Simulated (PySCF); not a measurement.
**C$_{3}$H$_{6}$GeO$_{3}$ (SMILES C=C([O][GeH3])C(=O)O): density, localisation and related maps**

The calculation's input:

```
{"job": {"kind": "uv", "xc": "wB97X-D", "basis": "def2-SVPD", "nstates": 8, "ntriplets": 3}, "charge": 0, "multiplicity": 1}
C     -1.503372    -1.586382    -0.572357
C     -0.634178    -0.633325    -0.225010
O      0.621477    -0.616890    -0.698335
Ge     1.984839     0.478763    -0.418367
C     -1.080203     0.424890     0.711181
O     -2.184151     0.524724     1.178901
O     -0.100999     1.302584     1.009625
H     -1.224023    -2.376732    -1.244517
H     -2.500565    -1.569555    -0.174725
H      2.946313    -0.224356    -1.322681
H      2.422403     0.437460     1.013830
H      1.674588     1.862985    -0.900530
H     -0.426518     1.976323     1.625256
```

Command:

```sh
OMP_NUM_THREADS=1 python probes_run.py task.json out
```

Geometry: GFN2-xTB.

These are results of wB97X-D/def2-SVPD, SCF density, gas phase in PySCF, not measurements.

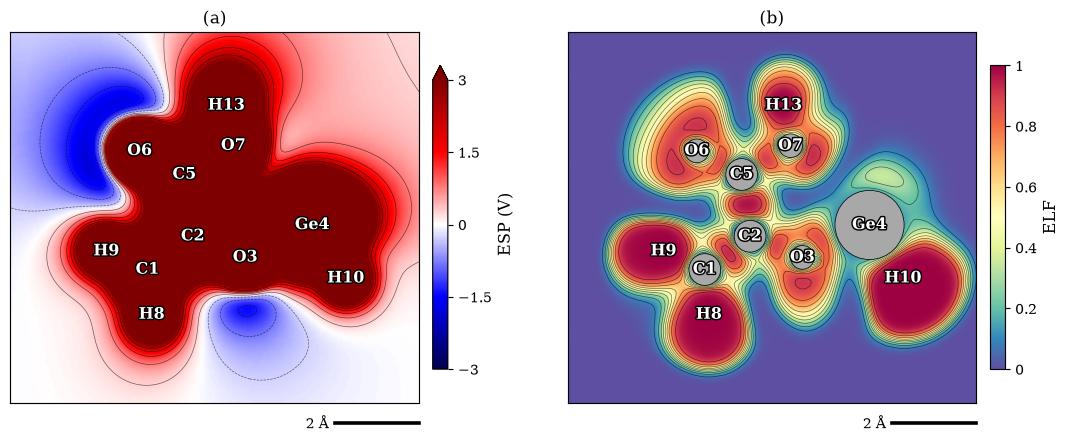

Figure 1. (a) molecular electrostatic potential; (b) electron localisation function on the plane of atoms C2, C5 and O7. Grey discs cover the atomic cores in the ELF map.

Q: Interpret the plot.

A:
- Atoms in the plane: C, O, Ge and H.
- C–O (1.20 Å): the ELF peaks at about 0.85 between the atoms (a short, multiple covalent bond).
- C–C (1.34 Å): the ELF peaks at about 0.95 between the atoms; a short, multiple covalent bond.
- Ge–O (1.77 Å): the ELF peaks at about 0.85 in the valence shell of O, 0.6 Å from its nucleus, and is about 0.30 at the midpoint.
- O–H (0.97 Å): the ELF climbs to about 1 towards the hydrogen, as it does in any bond to H: a covalent bond by its length.
- C–O (1.34 Å): the ELF peaks at about 0.90 between the atoms (a polar covalent bond).
- The ELF also peaks beside O3 and O6, away from the bonds: lone-pair regions.
- In this plane, outside the dense part of the molecule, the potential is most negative (−1.8 V) near O6.

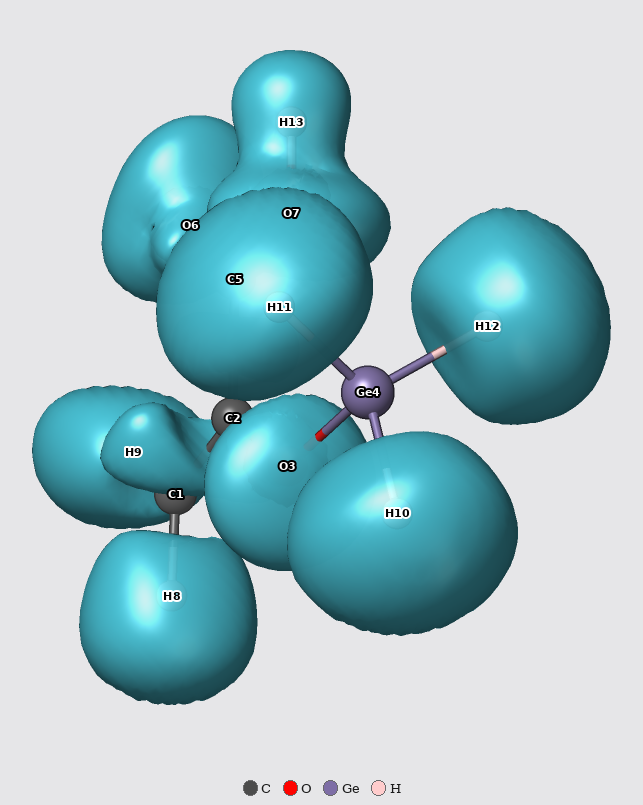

Figure 2. Isosurface of the electron localisation function at 0.75 (cyan), seen at an oblique angle. Core shells and regions of very low density are left out.

Q: Identify the bonds, lone pairs and shells in this picture.

A: At this value the surface marks out two regions between bonded C–C atoms (shared pairs), five regions around hydrogen nuclei, two regions on O in which the atom's valence shell and bonds are merged and one joined region spread over several atoms (H, O), in which their bonds and any lone pairs are merged.

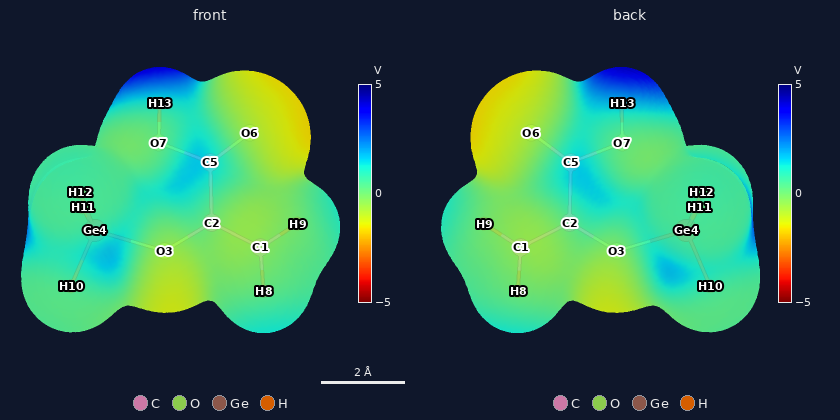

Figure 3. The molecular electrostatic potential painted on the density surface at 0.004 e/bohr³, seen from the front and from behind; the colour scale runs from red (negative) to blue (positive).

Q: Describe the electrostatic potential map.

A: The most negative region (about −1.7 V) lies over O6, the most positive (about +4.1 V) over H13. O6 is a likely acceptor of a hydrogen bond.

Q: How polar is the molecule by this calculation?

A: Its dipole moment is 2.37 D.

Cost: the TDDFT wB97X-D/def2-SVPD run behind this (13 atoms in its input) took 98 s on one thread of Arm Neoverse N1, with a peak memory of 0.85 GiB. The host was shared, so the time is rough.
